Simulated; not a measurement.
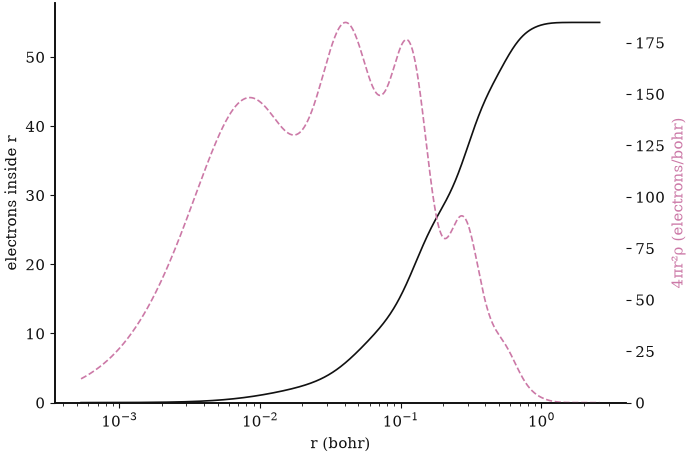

System: the Pu³⁹⁺ ion, configuration [Xe] 6s1. Computed with the in-house radial solver: Dirac Kohn-Sham, PBE, spin-unpolarised, spherical densities, point nucleus.

```
Z 94
configuration [Xe] 6s1
relativity Dirac
functional pbe,pbe
spin unpolarised
j_filling energy
nucleus point
c 137.035999084
```

The run was one of a batch (task.json lists them), launched with:
```bash
python run_ks.py task.json out
```

The plot shows the number of electrons inside radius r (solid) and the radial density 4πr²ρ (dashed).

What does the plot show?

Answer. The count levels off at 55 electrons. Half of them lie within 0.188 bohr, 90 % within 0.557 bohr and 99 % within 0.940 bohr. The radial density has minima at 0.0173, 0.0714 and 0.207 bohr, where the count stands at 2.1, 10.9 and 29.0; these part the shells that the density resolves.

The run behind this took 0.17 s of wall time on one thread of Arm Neoverse N1. The host was shared with other jobs, which can slow a run.
